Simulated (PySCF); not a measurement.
C2HF2O3S (charge −1)

The calculation's input:

```
{"job": {"kind": "nmr", "xc": "CAM-B3LYP", "basis": "pcSseg-1", "every": 1, "pop": false}, "charge": -1, "multiplicity": 1}
O      2.579180     0.616949     0.903519
C      1.532973    -0.004281     0.635499
C      0.873095    -0.101855    -0.548608
F      1.248953     0.328427    -1.789579
F     -0.212456    -0.953144    -0.727598
S     -2.340395     0.026885    -0.468217
O     -2.841992    -0.697609     0.687218
O     -1.741708     1.305183    -0.161244
H      0.975725    -0.542007     1.438846
```

Command:

```sh
OMP_NUM_THREADS=1 python ens_run.py task.json out
```

Geometry: GFN2-xTB, coordinate held; at this geometry the atoms fall into two loosely joined parts.

Computed with PySCF, CAM-B3LYP/pcSseg-1, SCF density, gas phase, non-relativistic.

What will maps of the electron density and electron localisation function show?

C–O (1.25 Å): ρ is about 3 e/Å³ halfway; the ELF peaks at about 0.85 between the atoms (a short, strongly polar bond).
C–C (1.36 Å): ρ is about 2.2 e/Å³ halfway; the ELF peaks at about 0.95 between the atoms (localised, covalent bonding).
C–F (1.37 Å): ρ at the midpoint is about 2.1 e/Å³, with its minimum of 1.7 e/Å³ about 0.5 Å from C; the ELF peaks at about 0.85 between the atoms, as expected for a polar covalent bond.
C–H (1.12 Å): the density is about 1.9 e/Å³ at the midpoint; the ELF climbs to about 1 towards the hydrogen, as it does in any bond to H (a covalent bond by its length).

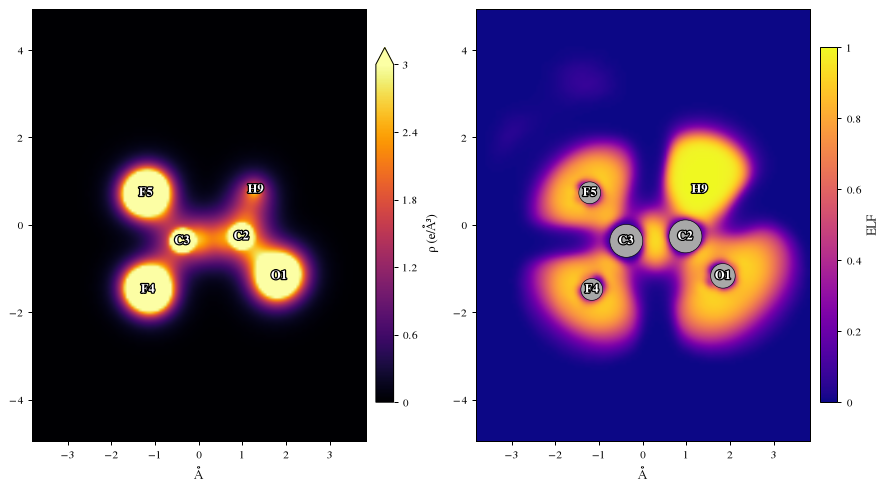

Computed electron density and electron localisation function on the plane of atoms O1, C2 and H9, in this order. Grey discs cover the atomic cores in the ELF map. 

Timing: the CAM-B3LYP/pcSseg-1 NMR shielding run behind this (9 atoms in its input) took 21 s on one thread of Arm Neoverse V1, with a peak memory of 0.73 GiB. The host was shared, so the time is rough.
